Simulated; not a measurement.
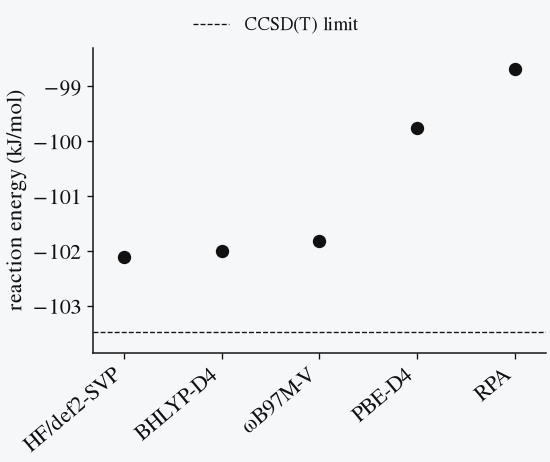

Electronic reaction energy of CH₅B₂FO (BB(F)OC) + CH₅BS (CBS) → CH₆B₂S (BSBC) + CH₄BFO (COBF) (SMILES in brackets) at several levels (functionals in def2-TZVPP unless a basis is named), isolated molecules at PBE0-D4 triple-zeta geometries, minima by their frequencies, no zero-point or thermal terms. The line is frozen-core CCSD(T) at the basis limit (MP2 extrapolated from triple and quadruple zeta, plus CCSD(T) less MP2 in a smaller set). RPA holds a correlation term that converges slowly with the basis, so part of the distance to the limit is basis error. The distance of HF/def2-SVP to the limit includes basis error.

### Which level comes closest to the line (CCSD(T) limit), and which misses most?

Closest HF/def2-SVP (−102.1 kJ/mol), against −103.5 kJ/mol; farthest RPA (−98.7 kJ/mol).

### What range do the values span, the line included?

From −103.5 kJ/mol (CCSD(T) limit) to −98.7 kJ/mol (RPA).

Known limits of this run: one conformer of each flexible molecule.
